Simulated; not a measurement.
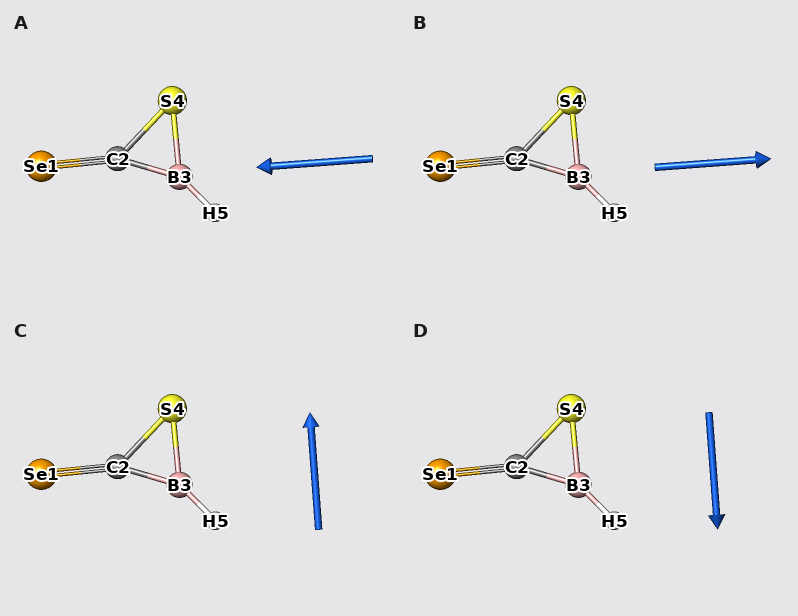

The same molecule four times, each with an arrow. Computed geometry: PBE0-D4/def2-TZVP optimisation. No frequency run is at hand to confirm it as a minimum. Level of theory: RKS PBE0-D4/def2-TZVP.

Question: Which arrow points along the dipole moment, from the negative to the positive end?

Answer: B. The dipole moment is 1.96 D; it points from the side of Se1 to the side of H5 (the outermost atoms at the two ends).

Cost: the PBE0-D4/def2-TZVP relaxation behind this (5 atoms in its input) took 34 s on 2 threads of Arm Neoverse V1. The host was shared with other jobs. The program was a development build.
